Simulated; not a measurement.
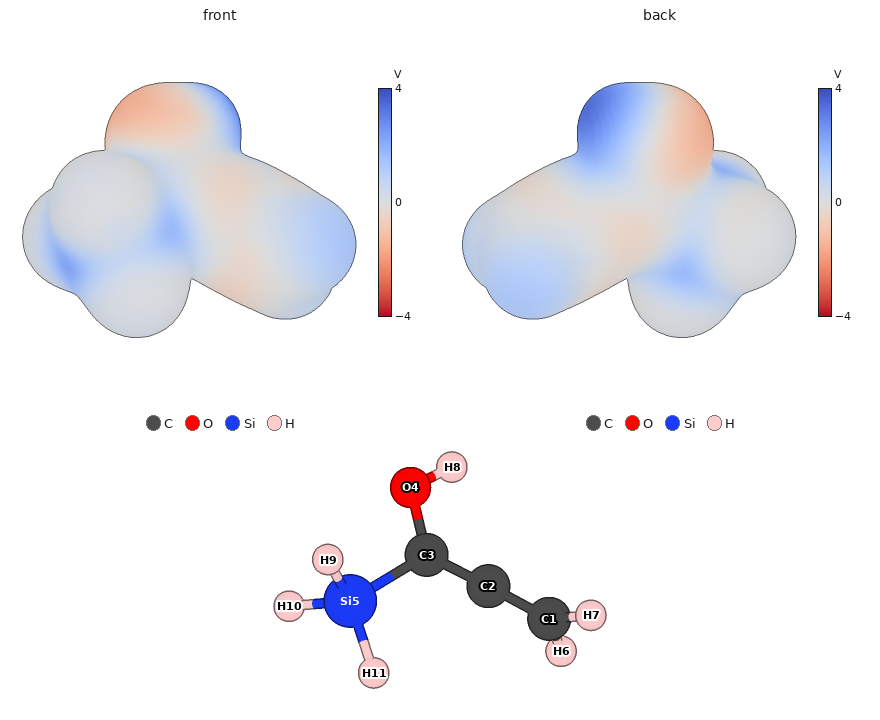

*C₃H₆OSi. The electrostatic potential painted on the density surface at 0.004 e/bohr³, seen from the front and from behind; red is negative and blue positive. The bare structure is drawn below in the same view.*

Method: UKS B3LYP-D4/def2-SVP.

```xyz
11

C    -2.1324    0.6513   -0.2057
C    -0.9878    0.0741    0.0746
C     0.1793   -0.4800    0.3348
O     0.3691   -1.5829    1.1364
Si    1.7838    0.2042   -0.3920
H    -2.7357    0.3488   -1.0717
H    -2.5367    1.4637    0.4124
H    -0.4895   -1.8791    1.4739
H     2.7078    0.6001    0.7096
H     2.4503   -0.8435   -1.2178
H     1.4571    1.3864   -1.2339
```

Question: Describe the electrostatic potential map.

Answer: The most negative region (about −1.4 V) lies over O4, the most positive (about +3.2 V) over H8. O4 is a likely acceptor of a hydrogen bond.

Cost: the B3LYP-D4/def2-SVP relaxation behind this (11 atoms in its input) took 2.9 min (wall time) on 2 threads of Arm Neoverse N1, with a peak memory of 0.3 GiB. The host was shared with other jobs. The program was a development build.
